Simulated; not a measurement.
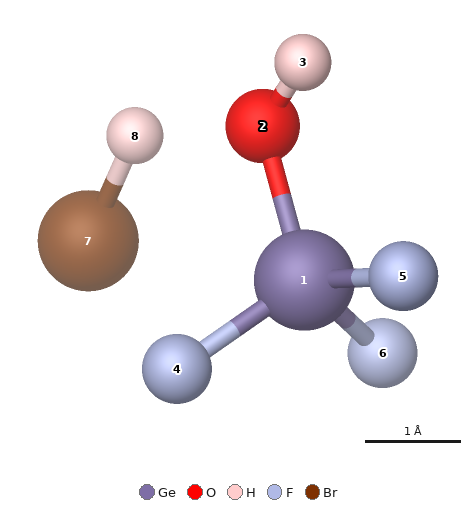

The input geometry (ball-and-stick view, seen at a tilt; atoms are numbered from 1 in the order of the input). Sticks mark near contacts. Bond lengths as drawn: Br–H 1.42 Å, F–Ge 1.69 to 1.70 Å, Ge–O 1.73 Å and H–O 0.96 Å.

## Run report: GeH2BrOF3, nudged elastic band

System: GeH2BrOF3.
Method: RKS BHLYP-D4/def2-SVP.

It belongs to a series of runs on one base structure; here: band between the two ends. Figures and captions count atoms from 1; the log counts them from 0 in places.

**Input**
```yaml
crystal:
  periodic: [false, false, false]
  atoms:
    - { symbol: Ge, position_ang: [-0.172187, 0.094647, 0.01816] }
    - { symbol: O, position_ang: [-0.197894, -0.115751, 1.732065] }
    - { symbol: H, position_ang: [-0.76611, 0.49712, 2.198466] }
    - { symbol: F, position_ang: [1.385309, 0.395732, -0.559034] }
    - { symbol: F, position_ang: [-1.139678, 1.435034, -0.371797] }
    - { symbol: F, position_ang: [-0.79926, -1.242903, -0.800076] }
    - { symbol: Br, position_ang: [1.811395, -2.694907, 1.344598] }
    - { symbol: H, position_ang: [1.066724, -1.833572, 2.189118] }
basis:
  gaussian: { orbitals: def2-SVP }
hamiltonian:
  xc: { name: BHLYP }
  dispersion: d4
neb:
  order_check: false
  images: 6
  f_tol: 0.03
  max_iterations: 60
  climbing: false
  final_atoms:
    - { symbol: Ge, position_ang: [0.46971454, -0.24017422, -0.09601176] }
    - { symbol: O, position_ang: [-0.37123415, -0.3896707, 2.10415388] }
    - { symbol: H, position_ang: [-1.3051245, -0.59132444, 2.02423638] }
    - { symbol: F, position_ang: [0.90814422, -0.10737099, -1.7442943] }
    - { symbol: F, position_ang: [0.36847201, 1.39924975, 0.33339992] }
    - { symbol: F, position_ang: [-1.0632831, -0.98006095, -0.26903841] }
    - { symbol: Br, position_ang: [2.16912417, -1.48492199, 0.74172666] }
    - { symbol: H, position_ang: [0.01248581, -1.07032646, 2.65732764] }
  initial_path:
    images:
      - { positions_ang: [[-0.172187, 0.094647, 0.01816], [-0.197894, -0.115751, 1.732065], [-0.76611, 0.49712, 2.198466], [1.385309, 0.395732, -0.559034], [-1.139678, 1.435034, -0.371797], [-0.79926, -1.242903, -0.800076], [1.811395, -2.694907, 1.344598], [1.066724, -1.833572, 2.189118]] }
      - { positions_ang: [[-0.12640836, 0.06795172, 0.01391729], [-0.13847445, -0.08468447, 1.84381215], [-0.80233463, 0.26959796, 2.2756336], [1.43700709, 0.28835966, -0.56286911], [-1.04927018, 1.41529208, -0.42053819], [-0.79796602, -1.28084287, -0.72957818], [1.70190913, -2.53268894, 1.19800651], [0.96383642, -1.60758515, 2.13311593]] }
      - { positions_ang: [[-0.08062972, 0.04125645, 0.00967458], [-0.07905489, -0.05361793, 1.95555929], [-0.83855926, 0.04207592, 2.35280121], [1.48870517, 0.18098731, -0.56670423], [-0.95886236, 1.39555016, -0.46927937], [-0.79667203, -1.31878274, -0.65908036], [1.59242325, -2.37047088, 1.05141502], [0.86094884, -1.38159829, 2.07711385]] }
      - { positions_ang: [[-0.03485108, 0.01456117, 0.00543188], [-0.01963534, -0.0225514, 2.06730644], [-0.87478388, -0.18544611, 2.42996881], [1.54040326, 0.07361497, -0.57053934], [-0.86845454, 1.37580824, -0.51802056], [-0.79537805, -1.35672261, -0.58858254], [1.48293738, -2.20825282, 0.90482353], [0.75806126, -1.15561144, 2.02111178]] }
      - { positions_ang: [[0.05684914, -0.03327043, -0.01087837], [-0.04439822, -0.06168278, 2.12046199], [-0.95178595, -0.34093818, 2.40507887], [1.47223686, 0.00174311, -0.73986224], [-0.65300454, 1.37069621, -0.41727814], [-0.83309563, -1.31917375, -0.51272003], [1.53404155, -2.03539782, 0.81869906], [0.6074558, -1.04657637, 2.08799887]] }
      - { positions_ang: [[0.19447094, -0.10223836, -0.03925617], [-0.15334353, -0.17101209, 2.11502595], [-1.06956547, -0.42440027, 2.27813137], [1.28420598, -0.03462825, -1.07467293], [-0.31251236, 1.38021405, -0.16705212], [-0.90982479, -1.20613615, -0.43149283], [1.74573575, -1.85190587, 0.79304159], [0.40913247, -1.05449306, 2.27777513]] }
      - { positions_ang: [[0.33209274, -0.17120629, -0.06763397], [-0.26228884, -0.28034139, 2.10958992], [-1.18734498, -0.50786235, 2.15118388], [1.0961751, -0.07099962, -1.40948362], [0.02797983, 1.3897319, 0.0831739], [-0.98655394, -1.09309855, -0.35026562], [1.95742996, -1.66841393, 0.76738413], [0.21080914, -1.06240976, 2.46755138]] }
      - { positions_ang: [[0.46971454, -0.24017422, -0.09601176], [-0.37123415, -0.3896707, 2.10415388], [-1.3051245, -0.59132444, 2.02423638], [0.90814422, -0.10737099, -1.7442943], [0.36847201, 1.39924975, 0.33339992], [-1.0632831, -0.98006095, -0.26903841], [2.16912417, -1.48492199, 0.74172666], [0.01248581, -1.07032646, 2.65732764]] }
```

Command:
```bash
dft run input.yaml --threads 4 --pin off --max-ram 5120MiB --backend cpu --events-out ev --progress --plain --runs-dir out
```

**Log**
```
Engine: dft, aarch64-unknown-linux-gnu
Functional definition: BHLYP
  parameter a = 0.5
  exchange = (1 - a)*b88_x + a*exact_x
  correlation = lyp_c
1332 factors; integrals over basis functions are off by at most 4.8e-4 eV
mean field evaluation 1: about -136763.9872 eV, gradient 6.1e1 eV
mean field evaluation 2: about -136762.6074 eV, gradient 7.0e1 eV
mean field evaluation 4: about -136769.8450 eV, gradient 1.2e0 eV
mean field evaluation 8: about -136769.8925 eV, gradient 4.2e-2 eV
mean field evaluation 16: about -136769.8925 eV, gradient 1.3e-5 eV
mean field -136769.89253554 eV, -5026.2008447183 hartree, gradient 1.3e-5 eV, S^2 0.000000; 0 other end points of the search recorded, 0 dependent functions left out
the calculation of the forces begins
reference -136769.89270152 eV, -5026.2008508179 hartree; 52, 52 occupied and 78, 78 virtual orbitals, 1332 factors
1336 factors; integrals over basis functions are off by at most 8.4e-4 eV
mean field evaluation 32: about -136770.4305 eV, gradient 4.2e-5 eV
mean field -136770.43050284 eV, -5026.2206146520 hartree, gradient 4.2e-5 eV, S^2 0.000000; 0 other end points of the search recorded, 0 dependent functions left out
[... from here on the field's lines of each further geometry are left out, up to the last ...]
NEB iter   1: max|band force component| = 9.915e0 eV/Å  barrier→ = 2.4113 eV  barrier← = 2.9744 eV  Δτ_max = 0.2000 Å  (220 SCF iters)
NEB iter   2: max|band force component| = 4.026e0 eV/Å  barrier→ = 1.1708 eV  barrier← = 1.7340 eV  Δτ_max = 0.2000 Å  (187 SCF iters)
NEB iter   3: max|band force component| = 2.228e0 eV/Å  barrier→ = 1.1483 eV  barrier← = 1.7115 eV  Δτ_max = 0.1988 Å  (188 SCF iters)
NEB iter   4: max|band force component| = 9.886e-1 eV/Å  barrier→ = 0.9618 eV  barrier← = 1.5249 eV  Δτ_max = 0.1349 Å  (184 SCF iters)
NEB iter   5: max|band force component| = 1.307e0 eV/Å  barrier→ = 0.8419 eV  barrier← = 1.4050 eV  Δτ_max = 0.0696 Å  (188 SCF iters)
NEB iter   6: max|band force component| = 7.211e-1 eV/Å  barrier→ = 0.6963 eV  barrier← = 1.2594 eV  Δτ_max = 0.0698 Å  (186 SCF iters)
NEB iter   7: max|band force component| = 1.273e0 eV/Å  barrier→ = 0.5864 eV  barrier← = 1.1495 eV  Δτ_max = 0.0347 Å  (185 SCF iters)
NEB iter   8: max|band force component| = 4.348e-1 eV/Å  barrier→ = 0.4957 eV  barrier← = 1.0588 eV  Δτ_max = 0.0697 Å  (188 SCF iters)
NEB iter   9: max|band force component| = 2.696e-1 eV/Å  barrier→ = 0.5714 eV  barrier← = 1.1345 eV  Δτ_max = 0.0702 Å  (186 SCF iters)
NEB iter  10: max|band force component| = 3.773e-1 eV/Å  barrier→ = 0.6654 eV  barrier← = 1.2285 eV  Δτ_max = 0.0347 Å  (188 SCF iters)
NEB iter  11: max|band force component| = 2.912e-1 eV/Å  barrier→ = 0.7096 eV  barrier← = 1.2727 eV  Δτ_max = 0.0693 Å  (188 SCF iters)
NEB iter  12: max|band force component| = 3.747e-1 eV/Å  barrier→ = 0.7748 eV  barrier← = 1.3379 eV  Δτ_max = 0.0704 Å  (188 SCF iters)
NEB iter  13: max|band force component| = 3.756e-1 eV/Å  barrier→ = 0.7825 eV  barrier← = 1.3457 eV  Δτ_max = 0.0702 Å  (188 SCF iters)
NEB iter  14: max|band force component| = 3.687e-1 eV/Å  barrier→ = 0.7380 eV  barrier← = 1.3011 eV  Δτ_max = 0.0694 Å  (187 SCF iters)
NEB iter  15: max|band force component| = 4.023e-1 eV/Å  barrier→ = 0.6532 eV  barrier← = 1.2163 eV  Δτ_max = 0.0346 Å  (189 SCF iters)
NEB iter  16: max|band force component| = 3.975e-1 eV/Å  barrier→ = 0.6025 eV  barrier← = 1.1656 eV  Δτ_max = 0.0173 Å  (187 SCF iters)
NEB iter  17: max|band force component| = 2.660e-1 eV/Å  barrier→ = 0.5763 eV  barrier← = 1.1394 eV  Δτ_max = 0.0345 Å  (180 SCF iters)
NEB iter  18: max|band force component| = 2.513e-1 eV/Å  barrier→ = 0.5283 eV  barrier← = 1.0914 eV  Δτ_max = 0.0689 Å  (185 SCF iters)
NEB iter  19: max|band force component| = 2.576e-1 eV/Å  barrier→ = 0.4360 eV  barrier← = 0.9991 eV  Δτ_max = 0.0683 Å  (187 SCF iters)
NEB iter  20: max|band force component| = 3.118e-1 eV/Å  barrier→ = 0.3553 eV  barrier← = 0.9184 eV  Δτ_max = 0.0683 Å  (190 SCF iters)
NEB iter  21: max|band force component| = 3.719e-1 eV/Å  barrier→ = 0.3899 eV  barrier← = 0.9530 eV  Δτ_max = 0.0340 Å  (181 SCF iters)
NEB iter  22: max|band force component| = 1.127e-1 eV/Å  barrier→ = 0.3993 eV  barrier← = 0.9624 eV  Δτ_max = 0.0704 Å  (192 SCF iters)
NEB iter  23: max|band force component| = 7.669e-2 eV/Å  barrier→ = 0.3926 eV  barrier← = 0.9557 eV  Δτ_max = 0.0682 Å  (192 SCF iters)
NEB iter  24: max|band force component| = 9.044e-2 eV/Å  barrier→ = 0.3749 eV  barrier← = 0.9380 eV  Δτ_max = 0.0676 Å  (188 SCF iters)
NEB iter  25: max|band force component| = 1.235e-1 eV/Å  barrier→ = 0.3802 eV  barrier← = 0.9433 eV  Δτ_max = 0.0341 Å  (177 SCF iters)
NEB iter  26: max|band force component| = 1.115e-1 eV/Å  barrier→ = 0.3791 eV  barrier← = 0.9422 eV  Δτ_max = 0.0340 Å  (162 SCF iters)
NEB iter  27: max|band force component| = 9.685e-2 eV/Å  barrier→ = 0.3793 eV  barrier← = 0.9424 eV  Δτ_max = 0.0666 Å  (157 SCF iters)
NEB iter  28: max|band force component| = 4.828e-2 eV/Å  barrier→ = 0.3823 eV  barrier← = 0.9454 eV  Δτ_max = 0.1255 Å  (158 SCF iters)
NEB iter  29: max|band force component| = 7.736e-2 eV/Å  barrier→ = 0.4066 eV  barrier← = 0.9697 eV  Δτ_max = 0.0636 Å  (192 SCF iters)
NEB iter  30: max|band force component| = 6.830e-2 eV/Å  barrier→ = 0.4244 eV  barrier← = 0.9875 eV  Δτ_max = 0.0319 Å  (191 SCF iters)
NEB iter  31: max|band force component| = 5.384e-2 eV/Å  barrier→ = 0.4319 eV  barrier← = 0.9950 eV  Δτ_max = 0.0319 Å  (177 SCF iters)
the calculation of the forces begins
reference -136770.45250530 eV, -5026.2214232273 hartree; 52, 52 occupied and 78, 78 virtual orbitals, 1332 factors
1333 factors; integrals over basis functions are off by at most 8.9e-4 eV
mean field -136769.43651748 eV, -5026.1840863636 hartree, gradient 1.7e-5 eV, S^2 0.000000; 1 other end points of the search recorded, 0 dependent functions left out
the calculation of the forces begins
reference -136769.43667327 eV, -5026.1840920887 hartree; 52, 52 occupied and 78, 78 virtual orbitals, 1333 factors
NEB iter  32: max|band force component| = 2.555e-2 eV/Å  barrier→ = 0.4346 eV  barrier← = 0.9977 eV  Δτ_max = 0.0000 Å  (350 SCF iters)
```

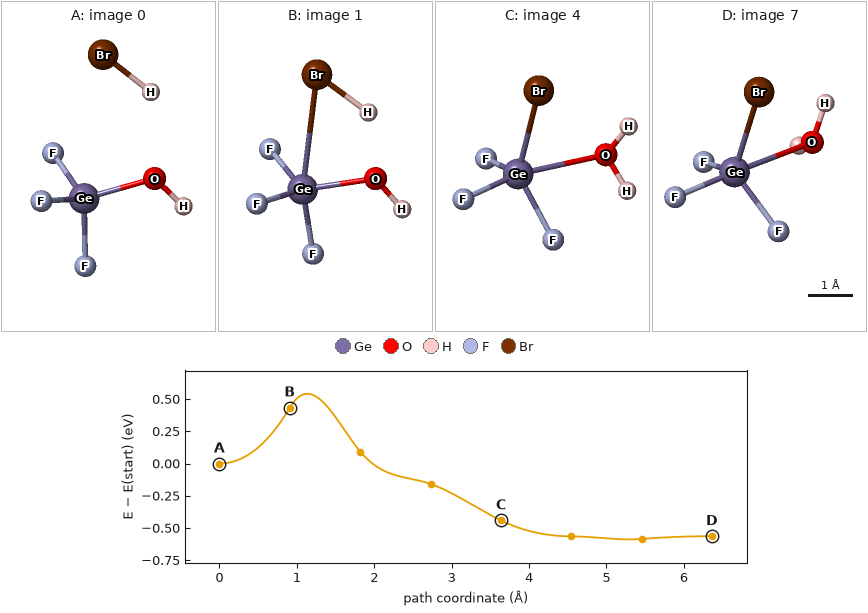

Images of the last band (counted from 0; ball-and-stick, seen at a tilt) above the energy along the path; the line is a cubic interpolation that uses the forces. The highest image is number 1, 0.435 eV above the start and 0.998 eV above the end; the end lies 0.563 eV below the start. The path is 6.36 Å long. The band converged in 32 iterations.

```
Total energy: -136769.70306941 eV, -5026.1938819665 hartree
Atom 0 at    -0.004521    -0.131536     0.078357 Å, force    -0.228427     0.333296     0.046444 eV/Å
Atom 1 at    -0.061214    -0.141309     1.844359 Å, force    -0.134235     0.065669    -0.127997 eV/Å
Atom 2 at    -0.620590     0.525021     2.246745 Å, force    -0.094121     0.096387    -0.127037 eV/Å
Atom 3 at     1.465918     0.428463    -0.548887 Å, force    -0.082103    -0.061317     0.030651 eV/Å
Atom 4 at    -1.127022     1.122669    -0.162714 Å, force    -0.128622     0.317315    -0.221838 eV/Å
Atom 5 at    -0.664859    -1.368487    -0.876753 Å, force     0.012330     0.082441     0.151348 eV/Å
Atom 6 at     1.444980    -2.394777     1.110681 Å, force     0.209446    -0.248662     0.377812 eV/Å
Atom 7 at     0.755607    -1.504643     2.059712 Å, force     0.445733    -0.585129    -0.129382 eV/Å
Dipole moment:    -0.126569     0.071890     0.624593 e Å
this run last wrote the band of iteration 32 to [file]
```

**The last band as extended XYZ (Å, eV, eV/Å)**
```
8
Properties=species:S:1:pos:R:3:forces:R:3 image=0 energy=-136770.13749
Ge   -0.1722    0.0946    0.0182    0.0059  -0.0084  -0.0170
O    -0.1979   -0.1158    1.7321   -0.0036   0.0022  -0.0067
H    -0.7661    0.4971    2.1985   -0.0135   0.0175   0.0249
F     1.3853    0.3957   -0.5590    0.0066   0.0059  -0.0010
F    -1.1397    1.4350   -0.3718   -0.0005  -0.0020   0.0039
F    -0.7993   -1.2429   -0.8001   -0.0043  -0.0024  -0.0019
Br    1.8114   -2.6949    1.3446    0.0158  -0.0209  -0.0092
H     1.0667   -1.8336    2.1891   -0.0063   0.0081   0.0070
8
Properties=species:S:1:pos:R:3:forces:R:3 image=1 energy=-136769.70291
Ge   -0.0045   -0.1315    0.0784   -0.2284   0.3333   0.0464
O    -0.0612   -0.1413    1.8444   -0.1342   0.0657  -0.1280
H    -0.6206    0.5250    2.2467   -0.0941   0.0964  -0.1270
F     1.4659    0.4285   -0.5489   -0.0821  -0.0613   0.0307
F    -1.1270    1.1227   -0.1627   -0.1286   0.3173  -0.2218
F    -0.6649   -1.3685   -0.8768    0.0123   0.0824   0.1513
Br    1.4450   -2.3948    1.1107    0.2094  -0.2487   0.3778
H     0.7556   -1.5046    2.0597    0.4457  -0.5851  -0.1294
8
Properties=species:S:1:pos:R:3:forces:R:3 image=2 energy=-136770.04499
Ge    0.1666   -0.3896   -0.0153    0.1902  -0.2637  -0.0996
O     0.0216   -0.1798    1.9160    0.0852  -0.0372   0.1060
H    -0.6079    0.3886    2.3705    0.0182  -0.1755   0.1475
F     1.5015    0.4642   -0.6324    0.0391   0.0382  -0.1054
F    -0.9704    0.9233   -0.0280    0.1944  -0.2255   0.1830
F    -0.7729   -1.3946   -1.0208   -0.1033  -0.0140  -0.1953
Br    1.4353   -2.2962    0.8310   -0.0381   0.0933  -0.3404
H     0.4144   -0.9805    2.3305   -0.3856   0.5845   0.3043
8
Properties=species:S:1:pos:R:3:forces:R:3 image=3 energy=-136770.29545
Ge    0.2864   -0.4237   -0.0573    0.0218  -0.0090  -0.0131
O    -0.3184   -0.4443    1.9702   -0.0809  -0.0720   0.0160
H    -0.6930    0.3737    2.3051   -0.0157  -0.0041  -0.0142
F     1.4530    0.3467   -1.0482   -0.0125  -0.0338  -0.1019
F    -0.6513    1.0167    0.1480    0.0897   0.0279   0.0466
F    -0.8454   -1.3650   -0.9148   -0.0236   0.0166   0.0207
Br    1.7249   -2.0754    0.7334    0.0661   0.0562  -0.0224
H     0.2322   -0.8932    2.6149   -0.0450   0.0182   0.0682
8
Properties=species:S:1:pos:R:3:forces:R:3 image=4 energy=-136770.57855
Ge    0.3609   -0.3985   -0.0936    0.0307   0.0030  -0.0192
O    -0.5182   -0.6052    1.9806   -0.0784  -0.0615  -0.0023
H    -0.7816    0.2747    2.2589   -0.0378  -0.0363  -0.0185
F     1.2384    0.1353   -1.4641   -0.0695  -0.0760  -0.1407
F    -0.2392    1.1547    0.3335    0.1606   0.0596   0.0733
F    -0.9276   -1.3173   -0.7098   -0.0236   0.0286   0.0662
Br    1.9727   -1.7482    0.8085    0.0849   0.1136   0.0327
H     0.0830   -0.9602    2.6375   -0.0669  -0.0309   0.0087
8
Properties=species:S:1:pos:R:3:forces:R:3 image=5 energy=-136770.70203
Ge    0.4102   -0.3569   -0.1458    0.0028  -0.0105   0.0258
O    -0.6168   -0.5882    1.9520    0.0010   0.0061   0.0064
H    -0.5785    0.2471    2.4188   -0.0062   0.0069  -0.0036
F     0.9893   -0.0074   -1.7168    0.0068   0.0027  -0.0066
F     0.0279    1.2291    0.3652   -0.0036   0.0061   0.0003
F    -0.9005   -1.3683   -0.5241   -0.0114  -0.0049  -0.0073
Br    2.1936   -1.3484    0.8419    0.0091  -0.0014  -0.0090
H    -0.3370   -1.2717    2.5602    0.0015  -0.0051  -0.0060
8
Properties=species:S:1:pos:R:3:forces:R:3 image=6 energy=-136770.72238
Ge    0.4936   -0.2988   -0.0962   -0.0064   0.0024   0.0066
O    -0.2476   -0.4425    2.1425   -0.0037  -0.0089  -0.0034
H    -1.1104   -0.0273    2.1893    0.0312   0.0324   0.0174
F     0.8721   -0.0888   -1.7512    0.0041   0.0019   0.0010
F     0.1746    1.3162    0.3427   -0.0096  -0.0029   0.0013
F    -0.9393   -1.2198   -0.2300    0.0056  -0.0214  -0.0151
Br    2.3157   -1.3604    0.7110    0.0001   0.0080  -0.0022
H    -0.3704   -1.3433    2.4433   -0.0214  -0.0116  -0.0056
8
Properties=species:S:1:pos:R:3:forces:R:3 image=7 energy=-136770.70060
Ge    0.4697   -0.2402   -0.0960    0.0011  -0.0028   0.0097
O    -0.3712   -0.3897    2.1042   -0.0091   0.0122  -0.0055
H    -1.3051   -0.5913    2.0242    0.0166  -0.0078   0.0091
F     0.9081   -0.1074   -1.7443   -0.0031   0.0044  -0.0046
F     0.3685    1.3993    0.3334    0.0104   0.0047  -0.0036
F    -1.0633   -0.9801   -0.2690   -0.0033  -0.0087  -0.0062
Br    2.1691   -1.4849    0.7417   -0.0055   0.0038   0.0025
H     0.0125   -1.0703    2.6573   -0.0072  -0.0059  -0.0013
```

**Results in brief**

- outcome: converged
- highest image above the start: 0.435 eV
- highest image above the end: 0.998 eV
- hardware: 4 threads of Arm Neoverse V1, 24 GiB of memory available, shared host
- wall time: 9.1 min (CPU time 35 min)
- peak memory: 0.42 GiB

**Remarks**

Whether the highest image is a saddle point, and of what order, was not checked.
